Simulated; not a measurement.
# Cl3H2O2Ta: what the fields show

```yaml
atoms:
  - { symbol: O, position_ang: [1.6659, -0.1657, -0.4828] }
  - { symbol: Ta, position_ang: [-0.1663, 0.2068, -0.3342] }
  - { symbol: O, position_ang: [-0.3199, -0.9320, 1.1646] }
  - { symbol: Cl, position_ang: [-1.5318, -1.1191, -1.6145] }
  - { symbol: Cl, position_ang: [-0.0049, 1.8205, -2.0117] }
  - { symbol: Cl, position_ang: [-0.9743, 1.8873, 1.0605] }
  - { symbol: H, position_ang: [2.1242, -0.7556, 0.1227] }
  - { symbol: H, position_ang: [-0.7005, -0.9993, 2.0395] }
```

Geometry: PBE0-D4/def2-TZVP; core potentials replace the inner electrons of Ta.

The calculation used RKS PBE0-D4/def2-TZVPP.

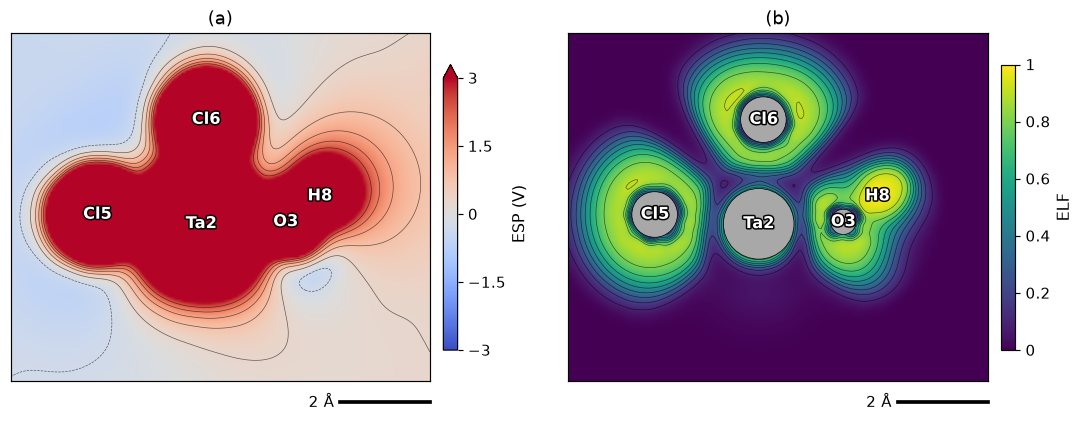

Figure 1. (a) molecular electrostatic potential; (b) electron localisation function on the plane of atoms O3, Ta2 and Cl6. Grey discs cover the atomic cores in the ELF map.

Read the bonding off the picture.

- Atoms in the plane: Ta, O, Cl and H.
- Ta–O (1.89 Å): the ELF peaks at about 0.85 in the valence shell of O, 0.5 Å from its nucleus, and drops to about 0.25 between the two atoms.
- O–H (0.96 Å): the ELF climbs to about 1 towards the hydrogen, as it does in any bond to H; a covalent bond by its length.
- In this plane, outside the dense part of the molecule, the potential is most negative (−0.7 V) near Cl5.

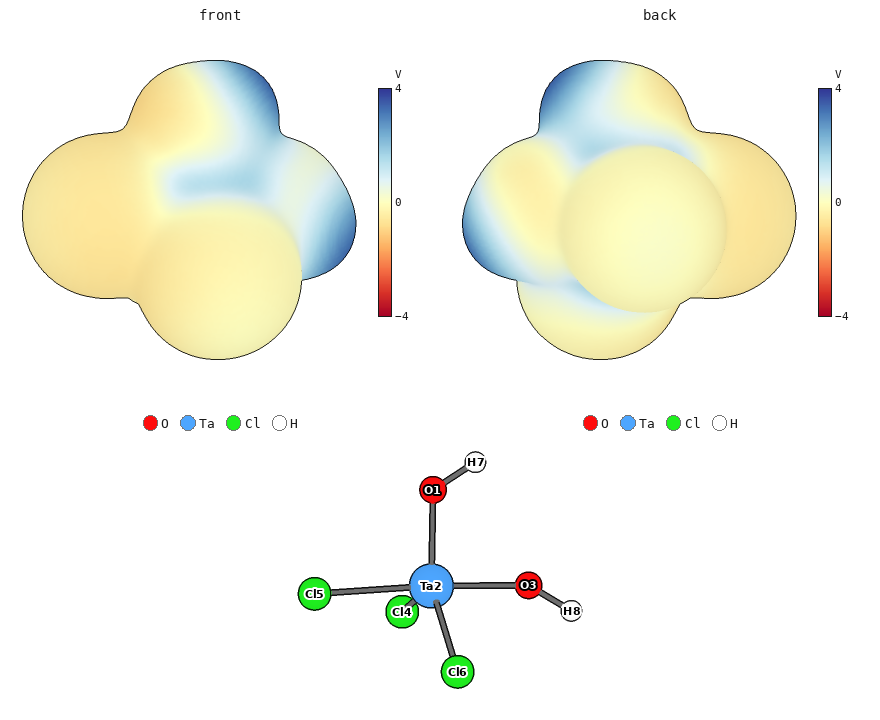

Figure 2. The electrostatic potential painted on the density surface at 0.002 e/bohr³, seen from the front and from behind; the colour scale runs from red (negative) to blue (positive). The bare structure is drawn below in the same view.

Describe the electrostatic potential map.

The most negative region (about −0.8 V, or −18 kcal/mol for a unit charge) lies over O1, the most positive (about +3.3 V, or +76 kcal/mol for a unit charge) over H7 and H8.

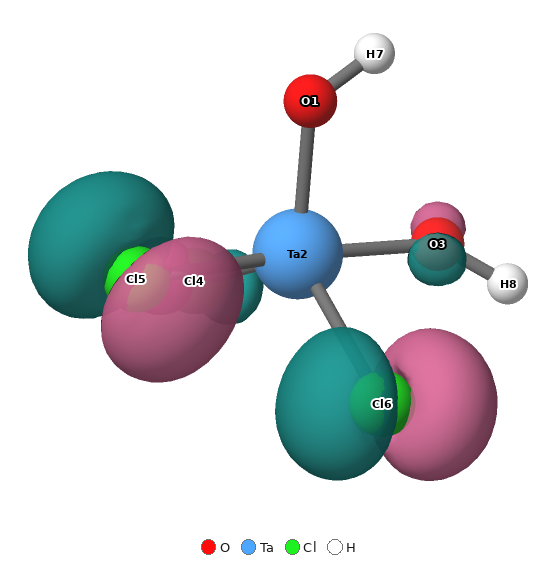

Figure 3. The HOMO at ±0.15 Å⁻³ᐟ² (teal and pink are the two phases), seen at a tilt.

Describe this orbital and give its energy.

By Hirshfeld shares it lies mainly on Cl5 (about 45 %), Cl6 (about 40 %) and Cl4 (about 5 %); largely a combination of lone pairs on Cl5, Cl6 and Cl4. Its energy is −8.60 eV.

A run of the PBE0-D4/def2-TZVPP single point behind this (8 atoms in its input) needed 5.5 s of wall time on 4 threads of Arm Neoverse V2. Launch command: `dft run in.yaml --threads 4 --pin off --events-out ev --progress --plain --max-ram 11315MiB`. The host was shared, and the program was a development build.
